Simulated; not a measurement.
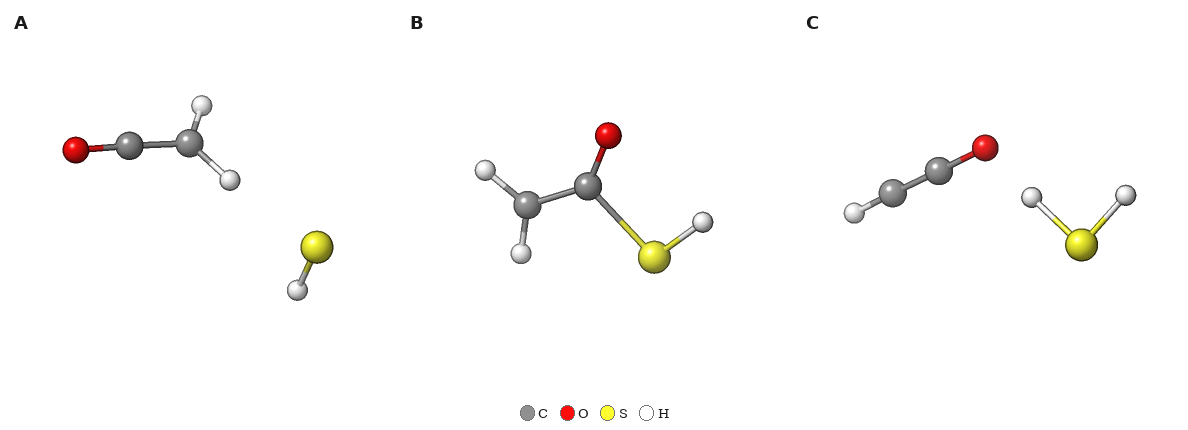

3 stationary structures of one formula. Charge −1, singlet. Geometries: PBE0-D4/def2-TZVPD. Electronic energies: PBE0-D4/def2-TZVPPD, without zero-point energy. No frequency run is at hand to confirm each as a minimum. Each is one conformer, not always the lowest.

Which structure is the most stable?

Answer. B is lowest (Cs); A lies 38.9 kJ/mol above it (C1), C lies 109.7 kJ/mol above it (C1).

Cost: 3 timed runs behind this (PBE0-D4/def2-TZVPPD; inputs of 7 atoms) took 2.6 to 2.9 s of wall time each, on 2 threads of Arm Neoverse V2. The hosts were shared, so the times are rough. The program was a development build.
